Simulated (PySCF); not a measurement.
# CH7B3ClN: core binding energies at several levels of theory, part 3 of 4

PySCF 2.14.0. Atoms count from 0.

### Step 6. Core holes by ΔSCF: PBE, X2C

What the job is given:

```
{"job": {"kind": "xps", "xc": "PBE"}, "charge": 0, "multiplicity": 1}
B      1.271382     0.076421     0.860050
N      1.298382    -1.043776     1.766381
B      0.063454    -1.772231     1.951706
B      2.548435    -1.393113     2.441997
C      3.876148    -0.575556     2.295124
Cl     2.588351    -2.820404     3.488608
H      2.264566     0.728987     0.660966
H      0.240965     0.354145     0.300581
H      0.009302    -2.713006     2.698315
H     -0.909879    -1.407830     1.341284
H      4.683651    -0.983211     2.915884
H      3.719103     0.481133     2.566589
H      4.212349    -0.565951     1.245082
```

Level: delta-SCF UKS PBE, pcX-2 on the ionised atom, pcseg-1 elsewhere, spin-free X2C.

Standard output:

```text
ground state, core basis on atom 0 (B), 154 functions
  cycle   1  E = -632.70399061  |g| = 4.79e-01
  cycle   2  E = -632.64414479  |g| = 6.90e-01
  cycle   3  E = -632.76371528  |g| = 1.20e-01
  cycle   4  E = -632.76679753  |g| = 4.15e-02
  cycle   5  E = -632.76720831  |g| = 7.32e-03
  cycle   6  E = -632.76722447  |g| = 1.74e-03
  cycle   7  E = -632.76722535  |g| = 2.78e-04
  E(ground) = -632.76830205 Eh
hole in B 1s of atom 0
  cycle   1  E = -625.15651525  |g| = 1.17e+00
  cycle   2  E = -622.64305469  |g| = 2.17e+00
  cycle   3  E = -625.34585553  |g| = 5.70e-01
  cycle   4  E = -625.52770289  |g| = 2.98e-01
  cycle   5  E = -625.54740418  |g| = 2.43e-01
  cycle   6  E = -625.57584419  |g| = 5.55e-02
  cycle   7  E = -625.57756037  |g| = 2.54e-02
  cycle   8  E = -625.57796225  |g| = 6.07e-03
  cycle   9  E = -625.57799939  |g| = 1.80e-03
  cycle  10  E = -625.57800584  |g| = 1.05e-03
  cycle  11  E = -625.57800757  |g| = 3.44e-04
  E(ion) = -625.57905145 Eh   <S^2> = 0.8130   hole on atom = 1.000   binding energy = 195.629 eV
ground state, core basis on atom 1 (N), 154 functions
  cycle   1  E = -632.78258908  |g| = 9.18e-02
  cycle   2  E = -632.78215050  |g| = 5.06e-02
  cycle   3  E = -632.78175850  |g| = 6.67e-02
  cycle   4  E = -632.78272468  |g| = 3.82e-03
  cycle   5  E = -632.78273055  |g| = 5.12e-04
  cycle   6  E = -632.78272969  |g| = 1.53e-04
  E(ground) = -632.78386468 Eh
hole in N 1s of atom 1
  cycle   1  E = -617.20876931  |g| = 1.89e+00
  cycle   2  E = -615.89681837  |g| = 2.48e+00
  cycle   3  E = -617.79250042  |g| = 5.05e-01
  cycle   4  E = -617.81245156  |g| = 4.21e-01
  cycle   5  E = -617.91606313  |g| = 9.07e-02
  cycle   6  E = -617.91972752  |g| = 2.53e-02
  cycle   7  E = -617.92004250  |g| = 7.30e-03
  cycle   8  E = -617.92006765  |g| = 1.09e-03
  cycle   9  E = -617.92006808  |g| = 2.84e-04
  E(ion) = -617.92110540 Eh   <S^2> = 0.7589   hole on atom = 1.000   binding energy = 404.436 eV
ground state, core basis on atom 3 (B), 154 functions
  cycle   1  E = -632.76951343  |g| = 6.77e-02
  cycle   2  E = -632.76868573  |g| = 7.28e-02
  cycle   3  E = -632.76968959  |g| = 2.96e-02
  cycle   4  E = -632.76985199  |g| = 1.03e-02
  cycle   5  E = -632.76988370  |g| = 1.20e-03
  cycle   6  E = -632.76988294  |g| = 2.01e-04
  E(ground) = -632.77061969 Eh
hole in B 1s of atom 3
  cycle   1  E = -625.11584341  |g| = 1.19e+00
  cycle   2  E = -622.34172055  |g| = 2.48e+00
  cycle   3  E = -625.43255815  |g| = 4.20e-01
  cycle   4  E = -625.51763518  |g| = 2.28e-01
  cycle   5  E = -625.52961460  |g| = 1.61e-01
  cycle   6  E = -625.54206348  |g| = 4.30e-02
  cycle   7  E = -625.54312932  |g| = 9.72e-03
  cycle   8  E = -625.54318653  |g| = 2.72e-03
  cycle   9  E = -625.54319034  |g| = 6.70e-04
  cycle  10  E = -625.54319074  |g| = 3.05e-04
  E(ion) = -625.54384340 Eh   <S^2> = 0.7724   hole on atom = 1.000   binding energy = 196.651 eV
ground state, core basis on atom 4 (C), 154 functions
  cycle   1  E = -632.77212258  |g| = 7.19e-02
  cycle   2  E = -632.77208762  |g| = 1.71e-02
  cycle   3  E = -632.77202719  |g| = 2.28e-02
  cycle   4  E = -632.77216271  |g| = 2.30e-03
  cycle   5  E = -632.77216395  |g| = 5.12e-04
  cycle   6  E = -632.77216425  |g| = 1.69e-04
  E(ground) = -632.77273531 Eh
hole in C 1s of atom 4
  cycle   1  E = -621.57295516  |g| = 1.52e+00
  cycle   2  E = -620.71604172  |g| = 1.95e+00
  cycle   3  E = -622.05606659  |g| = 3.74e-01
  cycle   4  E = -622.08273824  |g| = 2.73e-01
  cycle   5  E = -622.12562814  |g| = 4.25e-02
  cycle   6  E = -622.12645134  |g| = 1.90e-02
  cycle   7  E = -622.12662870  |g| = 5.22e-03
  cycle   8  E = -622.12664017  |g| = 1.12e-03
  cycle   9  E = -622.12664089  |g| = 2.35e-04
  E(ion) = -622.12725564 Eh   <S^2> = 0.7598   hole on atom = 1.000   binding energy = 289.678 eV
ground state, core basis on atom 5 (Cl), 165 functions
  cycle   1  E = -632.95961529  |g| = 4.13e-01
  cycle   2  E = -632.95967272  |g| = 4.99e-02
  cycle   3  E = -632.95940284  |g| = 4.89e-02
  cycle   4  E = -632.95991579  |g| = 1.74e-02
  cycle   5  E = -632.95998423  |g| = 4.82e-03
  cycle   6  E = -632.95998967  |g| = 9.80e-04
  cycle   7  E = -632.95998888  |g| = 1.91e-04
  E(ground) = -632.96098067 Eh
hole in Cl 1s of atom 5
  cycle   1  E = -527.91824249  |g| = 5.56e+00
  cycle   2  E = -526.70641205  |g| = 2.77e+00
  cycle   3  E = -513.99378374  |g| = 3.02e+00
  cycle   4  E = -528.88682351  |g| = 6.67e-01
  cycle   5  E = -528.95116093  |g| = 6.75e-01
  cycle   6  E = -529.16194236  |g| = 1.66e-01
  cycle   7  E = -529.17172260  |g| = 6.98e-02
  cycle   8  E = -529.17456515  |g| = 1.10e-02
  cycle   9  E = -529.17463208  |g| = 3.32e-03
  cycle  10  E = -529.17463819  |g| = 1.09e-03
  cycle  11  E = -529.17463779  |g| = 2.90e-04
  E(ion) = -529.17579631 Eh   <S^2> = 0.7509   hole on atom = 1.000   binding energy = 2824.139 eV
hole in Cl 2p of atom 5
  cycle   1  E = -624.93680107  |g| = 1.67e+00
  cycle   2  E = -624.09559224  |g| = 1.75e+00
  cycle   3  E = -625.21919072  |g| = 5.00e-01
  cycle   4  E = -625.37805353  |g| = 2.03e-01
  cycle   5  E = -625.39651979  |g| = 9.44e-02
  cycle   6  E = -625.40008474  |g| = 3.40e-02
  cycle   7  E = -625.40056693  |g| = 9.61e-03
  cycle   8  E = -625.40060747  |g| = 2.65e-03
  cycle   9  E = -625.40060988  |g| = 5.66e-04
  cycle  10  E = -625.40061052  |g| = 1.95e-04
  E(ion) = -625.40171127 Eh   <S^2> = 0.7513   hole on atom = 1.001   binding energy = 205.698 eV
  2p3/2 = 205.044 eV   2p1/2 = 206.704 eV
```

It took 27 s on 1 thread of Arm Neoverse V1, shared host; peak memory 0.61 GiB.

The holes in one table. −ε is the ground-state orbital energy:

```
       hole  stands for                environment  ΔSCF (eV; 2p as the shell's mean)  −ε (eV)   ⟨S²⟩
  B1s on B0      B0, B2     boron bonded to N, 2 H                             195.63    177.7  0.813
  N1s on N1          N1     nitrogen bonded to 3 B                             404.44    381.4  0.759
  B1s on B3          B3   boron bonded to C, Cl, N                             196.65    178.9  0.772
  C1s on C4          C4  methyl carbon bonded to B                             289.68    268.9  0.760
Cl1s on Cl5         Cl5       chlorine bonded to B                            2824.14   2748.4  0.751
Cl2p on Cl5         Cl5       chlorine bonded to B                             205.60    190.2  0.751
```

Each hole run stands for the others of its class of like atoms.

With the spin-orbit splitting: Cl5 2p3/2 205.04, 2p1/2 206.70 eV. The table gives each 2p level as the mean over the whole 2p shell (two parts 2p3/2, one part 2p1/2), which differs a little from the single hole in the log.

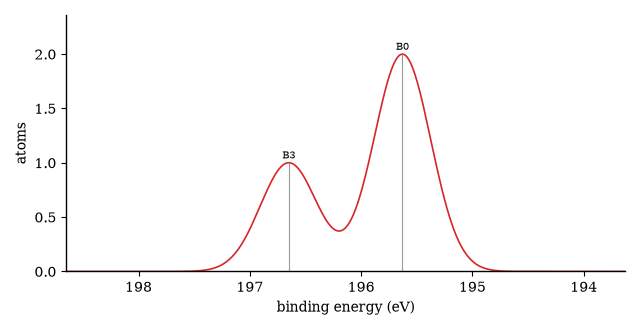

The B1s photoelectron lines, weighted by the number of atoms. Lines are broadened to a width of 0.60 eV (Gaussian).

### Step 7. X-ray photoelectron lines: HF, X2C

Same as in step 6 but for these lines:

```diff
@@ -1,2 +1,2 @@
-{"job": {"kind": "xps", "xc": "PBE"}, "charge": 0, "multiplicity": 1}
+{"job": {"kind": "xps", "xc": "HF"}, "charge": 0, "multiplicity": 1}
 B      1.271382     0.076421     0.860050
```

Method: delta-SCF UKS HF, pcX-2 on the ionised atom, pcseg-1 elsewhere, spin-free X2C.

Standard output:

```text
ground state, core basis on atom 0 (B), 154 functions
  cycle   1  E = -631.25168735  |g| = 4.55e-01
  cycle   2  E = -631.32829826  |g| = 1.52e-01
  cycle   3  E = -631.33592601  |g| = 5.29e-02
  cycle   4  E = -631.33702460  |g| = 8.42e-03
  cycle   5  E = -631.33705532  |g| = 2.72e-03
  cycle   6  E = -631.33705863  |g| = 9.13e-04
  cycle   7  E = -631.33705907  |g| = 2.96e-04
  E(ground) = -631.33705907 Eh
hole in B 1s of atom 0
  cycle   1  E = -623.70999747  |g| = 1.14e+00
  cycle   2  E = -624.00224423  |g| = 4.77e-01
  cycle   3  E = -624.09716157  |g| = 1.41e-01
  cycle   4  E = -624.10587133  |g| = 3.95e-02
  cycle   5  E = -624.10690275  |g| = 1.51e-02
  cycle   6  E = -624.10737819  |g| = 1.04e-02
  cycle   7  E = -624.10783024  |g| = 7.20e-03
  cycle   8  E = -624.10814351  |g| = 5.77e-03
  cycle   9  E = -624.10840832  |g| = 4.62e-03
  cycle  10  E = -624.10874693  |g| = 2.65e-03
  cycle  11  E = -624.10881560  |g| = 1.30e-03
  cycle  12  E = -624.10882032  |g| = 3.98e-04
  E(ion) = -624.10882032 Eh   <S^2> = 0.8945   hole on atom = 1.000   binding energy = 196.690 eV
ground state, core basis on atom 1 (N), 154 functions
  cycle   1  E = -631.35600055  |g| = 3.07e-02
  cycle   2  E = -631.35608754  |g| = 4.84e-03
  cycle   3  E = -631.35609203  |g| = 3.00e-03
  cycle   4  E = -631.35609380  |g| = 2.99e-04
  E(ground) = -631.35609380 Eh
hole in N 1s of atom 1
  cycle   1  E = -615.77873242  |g| = 1.85e+00
  cycle   2  E = -616.18503239  |g| = 1.05e+00
  cycle   3  E = -616.48123097  |g| = 1.14e-01
  cycle   4  E = -616.48583511  |g| = 2.13e-02
  cycle   5  E = -616.48630461  |g| = 1.15e-02
  cycle   6  E = -616.48649023  |g| = 4.38e-03
  cycle   7  E = -616.48651846  |g| = 1.27e-03
  cycle   8  E = -616.48652062  |g| = 3.74e-04
  E(ion) = -616.48652062 Eh   <S^2> = 0.7747   hole on atom = 1.000   binding energy = 404.622 eV
ground state, core basis on atom 3 (B), 154 functions
  cycle   1  E = -631.34103864  |g| = 3.44e-02
  cycle   2  E = -631.34121949  |g| = 1.29e-02
  cycle   3  E = -631.34125291  |g| = 3.88e-03
  cycle   4  E = -631.34125644  |g| = 5.68e-04
  cycle   5  E = -631.34125658  |g| = 2.22e-04
  E(ground) = -631.34125658 Eh
hole in B 1s of atom 3
  cycle   1  E = -623.66297261  |g| = 1.16e+00
  cycle   2  E = -623.87522422  |g| = 6.49e-01
  cycle   3  E = -624.05553721  |g| = 1.59e-01
  cycle   4  E = -624.06835556  |g| = 2.43e-02
  cycle   5  E = -624.06905401  |g| = 1.43e-02
  cycle   6  E = -624.06936953  |g| = 8.71e-03
  cycle   7  E = -624.06956483  |g| = 4.68e-03
  cycle   8  E = -624.06964412  |g| = 2.54e-03
  cycle   9  E = -624.06967079  |g| = 1.35e-03
  cycle  10  E = -624.06967950  |g| = 6.81e-04
  cycle  11  E = -624.06968177  |g| = 3.55e-04
  E(ion) = -624.06968177 Eh   <S^2> = 0.7905   hole on atom = 1.000   binding energy = 197.870 eV
ground state, core basis on atom 4 (C), 154 functions
  cycle   1  E = -631.34189660  |g| = 2.33e-02
  cycle   2  E = -631.34194340  |g| = 2.91e-03
  cycle   3  E = -631.34194593  |g| = 1.16e-03
  cycle   4  E = -631.34194631  |g| = 3.12e-04
  E(ground) = -631.34194631 Eh
hole in C 1s of atom 4
  cycle   1  E = -620.12347886  |g| = 1.49e+00
  cycle   2  E = -620.49694503  |g| = 7.20e-01
  cycle   3  E = -620.66650700  |g| = 9.58e-02
  cycle   4  E = -620.67028819  |g| = 2.05e-02
  cycle   5  E = -620.67074883  |g| = 1.37e-02
  cycle   6  E = -620.67107214  |g| = 6.97e-03
  cycle   7  E = -620.67118378  |g| = 2.03e-03
  cycle   8  E = -620.67119081  |g| = 7.29e-04
  cycle   9  E = -620.67119155  |g| = 2.23e-04
  E(ion) = -620.67119155 Eh   <S^2> = 0.7815   hole on atom = 1.000   binding energy = 290.366 eV
ground state, core basis on atom 5 (Cl), 165 functions
  cycle   1  E = -631.52783149  |g| = 1.15e-01
  cycle   2  E = -631.52803421  |g| = 9.35e-03
  cycle   3  E = -631.52804370  |g| = 2.54e-03
  cycle   4  E = -631.52804506  |g| = 6.75e-04
  cycle   5  E = -631.52804526  |g| = 2.52e-04
  E(ground) = -631.52804526 Eh
hole in Cl 1s of atom 5
  cycle   1  E = -526.33023377  |g| = 5.42e+00
  cycle   2  E = -527.43359099  |g| = 1.13e+00
  cycle   3  E = -527.54220007  |g| = 1.02e-01
  cycle   4  E = -527.54408286  |g| = 1.83e-02
  cycle   5  E = -527.54421497  |g| = 5.71e-03
  cycle   6  E = -527.54423283  |g| = 1.67e-03
  cycle   7  E = -527.54423550  |g| = 6.32e-04
  cycle   8  E = -527.54423599  |g| = 2.29e-04
  E(ion) = -527.54423599 Eh   <S^2> = 0.7526   hole on atom = 1.000   binding energy = 2829.544 eV
hole in Cl 2p of atom 5
  cycle   1  E = -623.51012791  |g| = 1.63e+00
  cycle   2  E = -623.91388120  |g| = 5.45e-01
  cycle   3  E = -623.95645188  |g| = 3.12e-02
  cycle   4  E = -623.95694577  |g| = 1.35e-02
  cycle   5  E = -623.95705680  |g| = 5.81e-03
  cycle   6  E = -623.95709243  |g| = 2.26e-03
  cycle   7  E = -623.95710017  |g| = 8.43e-04
  cycle   8  E = -623.95710122  |g| = 3.16e-04
  E(ion) = -623.95710122 Eh   <S^2> = 0.7577   hole on atom = 1.001   binding energy = 206.016 eV
  2p3/2 = 205.463 eV   2p1/2 = 207.069 eV
```

Wall time 29 s (1 thread of Arm Neoverse V1, shared host); peak memory 0.61 GiB.

The holes in one table. −ε is the ground-state orbital energy:

```
       hole  stands for                environment  ΔSCF (eV; 2p as the shell's mean)  −ε (eV)   ⟨S²⟩
  B1s on B0      B0, B2     boron bonded to N, 2 H                  196.69 (doubtful)    207.5  0.895
  N1s on N1          N1     nitrogen bonded to 3 B                             404.62    423.9  0.775
  B1s on B3          B3   boron bonded to C, Cl, N                             197.87    208.9  0.790
  C1s on C4          C4  methyl carbon bonded to B                             290.37    305.3  0.782
Cl1s on Cl5         Cl5       chlorine bonded to B                            2829.54   2862.6  0.753
Cl2p on Cl5         Cl5       chlorine bonded to B                             206.00    218.2  0.758
```

Each hole run stands for the others of its class of like atoms.

Doubtful: the ion did not converge, its hole moved, or its ⟨S²⟩ is well above 0.75.

With the spin-orbit splitting: Cl5 2p3/2 205.46, 2p1/2 207.07 eV. The table gives each 2p level as the mean over the whole 2p shell (two parts 2p3/2, one part 2p1/2), which differs a little from the single hole in the log.

### Step 8. X-ray photoelectron lines: SCAN, X2C

Same as in step 7 but for these lines:

```diff
@@ -1,2 +1,2 @@
-{"job": {"kind": "xps", "xc": "HF"}, "charge": 0, "multiplicity": 1}
+{"job": {"kind": "xps", "basis": "pcX-1"}, "charge": 0, "multiplicity": 1}
 B      1.271382     0.076421     0.860050
```

Level: delta-SCF UKS SCAN, pcX-1 on the ionised atom, pcseg-1 elsewhere, spin-free X2C.

Standard output:

```text
ground state, core basis on atom 0 (B), 133 functions
  cycle   1  E = -633.09218459  |g| = 4.91e-01
  cycle   2  E = -633.05749641  |g| = 6.12e-01
  cycle   3  E = -633.15159001  |g| = 1.04e-01
  cycle   4  E = -633.15403420  |g| = 3.10e-02
  cycle   5  E = -633.15427372  |g| = 6.06e-03
  cycle   6  E = -633.15428126  |g| = 2.37e-03
  cycle   7  E = -633.15428334  |g| = 8.09e-04
  cycle   8  E = -633.15428474  |g| = 2.12e-04
  E(ground) = -633.16926013 Eh
hole in B 1s of atom 0
  cycle   1  E = -625.52455229  |g| = 1.15e+00
  cycle   2  E = -623.37525309  |g| = 1.96e+00
  cycle   3  E = -625.70829441  |g| = 5.52e-01
  cycle   4  E = -625.91236949  |g| = 1.90e-01
  cycle   5  E = -625.90655975  |g| = 2.22e-01
  cycle   6  E = -625.93169226  |g| = 2.85e-02
  cycle   7  E = -625.93211510  |g| = 1.68e-02
  cycle   8  E = -625.93233471  |g| = 7.56e-03
  cycle   9  E = -625.93241825  |g| = 4.19e-03
  cycle  10  E = -625.93246040  |g| = 3.74e-03
  cycle  11  E = -625.93249280  |g| = 1.99e-03
  cycle  12  E = -625.93250187  |g| = 9.88e-04
  cycle  13  E = -625.93250310  |g| = 4.18e-04
  E(ion) = -625.94742927 Eh   <S^2> = 0.8455   hole on atom = 1.000   binding energy = 196.516 eV
ground state, core basis on atom 1 (N), 133 functions
  cycle   1  E = -633.15572629  |g| = 3.55e-02
  cycle   2  E = -633.15529830  |g| = 5.48e-02
  cycle   3  E = -633.15590768  |g| = 6.01e-03
  cycle   4  E = -633.15591285  |g| = 2.98e-03
  cycle   5  E = -633.15591797  |g| = 4.19e-04
  E(ground) = -633.16754448 Eh
hole in N 1s of atom 1
  cycle   1  E = -617.55128069  |g| = 1.87e+00
  cycle   2  E = -616.71697501  |g| = 2.15e+00
  cycle   3  E = -618.16488371  |g| = 4.66e-01
  cycle   4  E = -618.21825827  |g| = 2.65e-01
  cycle   5  E = -618.25971034  |g| = 6.58e-02
  cycle   6  E = -618.26186748  |g| = 1.49e-02
  cycle   7  E = -618.26197656  |g| = 5.32e-03
  cycle   8  E = -618.26199099  |g| = 1.18e-03
  cycle   9  E = -618.26199231  |g| = 5.54e-04
  cycle  10  E = -618.26199265  |g| = 1.14e-04
  E(ion) = -618.27160510 Eh   <S^2> = 0.7650   hole on atom = 1.000   binding energy = 405.339 eV
ground state, core basis on atom 3 (B), 133 functions
  cycle   1  E = -633.15232535  |g| = 3.71e-02
  cycle   2  E = -633.15173207  |g| = 5.91e-02
  cycle   3  E = -633.15255883  |g| = 5.82e-03
  cycle   4  E = -633.15256945  |g| = 1.40e-03
  cycle   5  E = -633.15257018  |g| = 3.15e-04
  E(ground) = -633.16784716 Eh
hole in B 1s of atom 3
  cycle   1  E = -625.47711004  |g| = 1.18e+00
  cycle   2  E = -623.19196692  |g| = 2.20e+00
  cycle   3  E = -625.77195573  |g| = 4.35e-01
  cycle   4  E = -625.88026894  |g| = 1.58e-01
  cycle   5  E = -625.88655473  |g| = 1.07e-01
  cycle   6  E = -625.89212431  |g| = 3.57e-02
  cycle   7  E = -625.89288591  |g| = 6.63e-02
  cycle   8  E = -625.89298513  |g| = 2.12e-02
  cycle   9  E = -625.89289652  |g| = 1.13e-02
  cycle  10  E = -625.89291775  |g| = 8.00e-03
  cycle  11  E = -625.89293097  |g| = 6.86e-03
  cycle  12  E = -625.89293343  |g| = 3.93e-03
  cycle  13  E = -625.89293434  |g| = 3.25e-03
  cycle  14  E = -625.89293596  |g| = 2.21e-03
  cycle  15  E = -625.89293602  |g| = 2.09e-03
  cycle  16  E = -625.89293732  |g| = 2.29e-03
  cycle  17  E = -625.89293682  |g| = 1.44e-03
  cycle  18  E = -625.89293740  |g| = 2.24e-04
  E(ion) = -625.90630777 Eh   <S^2> = 0.7872   hole on atom = 0.996   binding energy = 197.597 eV
ground state, core basis on atom 4 (C), 133 functions
  cycle   1  E = -633.15522431  |g| = 3.00e-02
  cycle   2  E = -633.15510411  |g| = 3.46e-02
  cycle   3  E = -633.15539351  |g| = 3.72e-03
  cycle   4  E = -633.15539447  |g| = 3.15e-03
  cycle   5  E = -633.15539847  |g| = 3.18e-04
  E(ground) = -633.16870528 Eh
hole in C 1s of atom 4
  cycle   1  E = -621.92550854  |g| = 1.50e+00
  cycle   2  E = -621.42432785  |g| = 1.67e+00
  cycle   3  E = -622.42849078  |g| = 3.37e-01
  cycle   4  E = -622.46128342  |g| = 1.78e-01
  cycle   5  E = -622.47940901  |g| = 3.53e-02
  cycle   6  E = -622.48005243  |g| = 8.26e-03
  cycle   7  E = -622.48007939  |g| = 5.53e-03
  cycle   8  E = -622.48009421  |g| = 1.53e-03
  cycle   9  E = -622.48009651  |g| = 5.73e-04
  cycle  10  E = -622.48009858  |g| = 2.57e-04
  E(ion) = -622.49171348 Eh   <S^2> = 0.7658   hole on atom = 1.000   binding energy = 290.536 eV
ground state, core basis on atom 5 (Cl), 145 functions
  cycle   1  E = -633.33654341  |g| = 3.15e-01
  cycle   2  E = -633.33648393  |g| = 4.84e-02
  cycle   3  E = -633.33622495  |g| = 5.32e-02
  cycle   4  E = -633.33699232  |g| = 7.88e-03
  cycle   5  E = -633.33700060  |g| = 2.96e-03
  cycle   6  E = -633.33700188  |g| = 4.40e-04
  E(ground) = -633.33452637 Eh
hole in Cl 1s of atom 5
  cycle   1  E = -528.13554491  |g| = 5.47e+00
  cycle   2  E = -528.77297702  |g| = 2.06e+00
  cycle   3  E = -529.21068486  |g| = 6.25e-01
  cycle   4  E = -529.33839596  |g| = 2.76e-01
  cycle   5  E = -529.37100215  |g| = 1.14e-01
  cycle   6  E = -529.37630452  |g| = 2.71e-02
  cycle   7  E = -529.37654415  |g| = 1.44e-02
  cycle   8  E = -529.37665232  |g| = 2.40e-03
  cycle   9  E = -529.37665602  |g| = 5.81e-04
  cycle  10  E = -529.37665693  |g| = 8.69e-05
  E(ion) = -529.38327855 Eh   <S^2> = 0.7520   hole on atom = 1.000   binding energy = 2828.658 eV
hole in Cl 2p of atom 5
  cycle   1  E = -625.26974507  |g| = 1.70e+00
  cycle   2  E = -625.38598509  |g| = 1.15e+00
  cycle   3  E = -625.70077355  |g| = 2.24e-01
  cycle   4  E = -625.71648328  |g| = 1.54e-01
  cycle   5  E = -625.72748939  |g| = 3.75e-02
  cycle   6  E = -625.72810836  |g| = 1.19e-02
  cycle   7  E = -625.72817816  |g| = 2.47e-03
  cycle   8  E = -625.72818071  |g| = 7.88e-04
  cycle   9  E = -625.72818277  |g| = 1.91e-04
  E(ion) = -625.73608965 Eh   <S^2> = 0.7513   hole on atom = 1.001   binding energy = 206.764 eV
  2p3/2 = 206.172 eV   2p1/2 = 207.814 eV
```

Wall time 39 s (1 thread of Arm Neoverse V1, shared host); peak memory 0.61 GiB.

Binding energies by hole, beside the orbital energy of the ground state; the difference holds orbital relaxation and, for a density functional, its self-interaction error:

```
       hole  stands for                environment  ΔSCF (eV; 2p as the shell's mean)  −ε (eV)   ⟨S²⟩
  B1s on B0      B0, B2     boron bonded to N, 2 H                             196.52    180.7  0.845
  N1s on N1          N1     nitrogen bonded to 3 B                             405.34    386.5  0.765
  B1s on B3          B3   boron bonded to C, Cl, N                             197.60    181.9  0.787
  C1s on C4          C4  methyl carbon bonded to B                             290.54    273.2  0.766
Cl1s on Cl5         Cl5       chlorine bonded to B                            2828.66   2763.7  0.752
Cl2p on Cl5         Cl5       chlorine bonded to B                             206.72    193.5  0.751
```

Each hole run stands for the others of its class of like atoms.

With the spin-orbit splitting: Cl5 2p3/2 206.17, 2p1/2 207.81 eV. The table gives each 2p level as the mean over the whole 2p shell (two parts 2p3/2, one part 2p1/2), which differs a little from the single hole in the log.

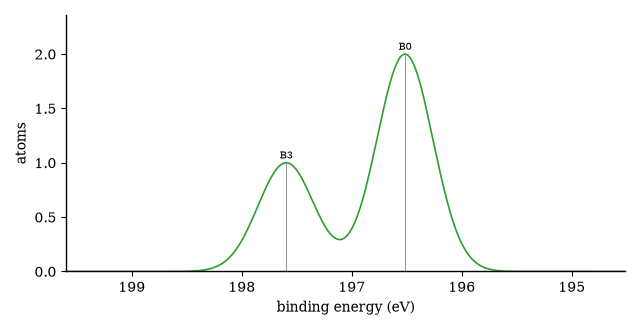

The B1s photoelectron lines, weighted by the number of atoms. Lines are broadened to a width of 0.60 eV (Gaussian).

[end of part 3 of 4]
